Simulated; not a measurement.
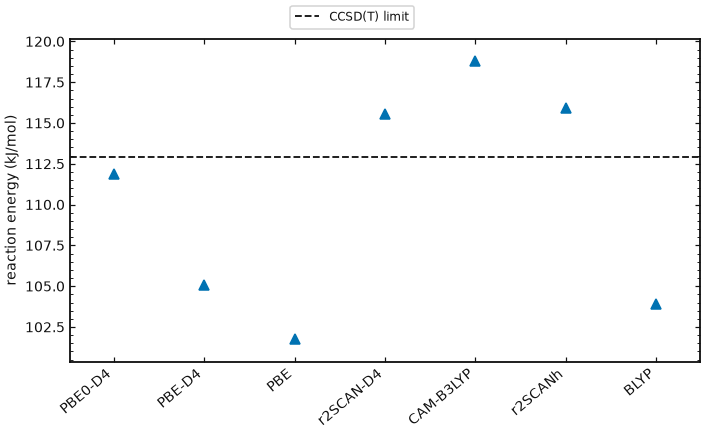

Electronic reaction energy of C₂H₇BFNO (CN(C)B(O)F) + GeH₄ ([GeH4]) → BGeH₄OF (O[B](F)[GeH3]) + C₂H₇N (CNC) (SMILES in brackets) at several levels (functionals in def2-TZVPP unless a basis is named), isolated molecules at PBE0-D4 triple-zeta geometries, minima by their frequencies, no zero-point or thermal terms. The line is frozen-core CCSD(T) at the basis limit (MP2 extrapolated from triple and quadruple zeta, plus CCSD(T) less MP2 in a smaller set). No dispersion term is added to PBE, CAM-B3LYP, r2SCANh and BLYP.

> What do zero-point energy and temperature add?

Zero-point change 7.5 kJ/mol; at 298.15 K and 1 bar the CCSD(T) limit plus thermal terms gives an enthalpy of reaction of 119.9 and a free energy of 110.3 kJ/mol (harmonic PBE0-D4 modes, ideal gas).

> Which level comes closest to the line (CCSD(T) limit), and which misses most?

Closest PBE0-D4 (111.9 kJ/mol), against 112.9 kJ/mol; farthest PBE (101.7 kJ/mol).

Note: no scalar relativity up to krypton; outer-core shells are correlated without core-valence functions, which makes the correlated values less sure; one conformer of each flexible molecule.
